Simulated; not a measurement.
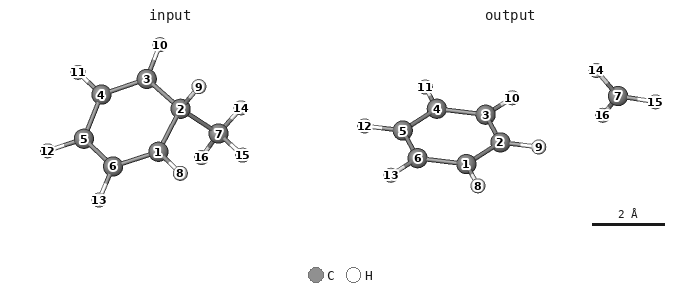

The structure of C7H9 (multiplicity 2) (coarse preliminary run) before (left) and after (right) a saddle-point search, at one scale.

A ball-and-stick model, seen at a tilt.

The reaction that was planned forms C1–C7 (atoms numbered from 1 in input order).

The calculation used UKS PBE0-D4/def2-SVP.

> Summarise the run.

The run was cut off at its time limit before the relaxation converged, so the last structure is only a point on the way. The largest move after the best rigid fit is that of H15, 2.78 Å. By element the largest moves are H 2.78 Å, C 2.13 Å. Among the contacts that change: C1–C7 2.258 → 5.394 Å, C2–C7 1.513 → 4.021 Å, C2–C3 1.496 → 1.395 Å, C1–C2 1.470 → 1.395 Å. Bonds break: C2–C7 (1.51 → 4.02 Å). Bond angles that change, for instance: H14–C7–H15 107.2° → 119.9°, H15–C7–H16 108.2° → 119.9°, C3–C2–H9 110.6° → 119.8°. The search stopped after 130 steps with a largest force component of 0.0093 eV/Å and a curvature of 0.01 eV/Å² along the mode that it followed.

Time and hardware: the run behind this (16 atoms in its input) was stopped at its time limit after 45 min of wall time on one NVIDIA H100 GPU, with 2 threads (processor not recorded). The GPU was shared, so the time is rough. The program was a development build.
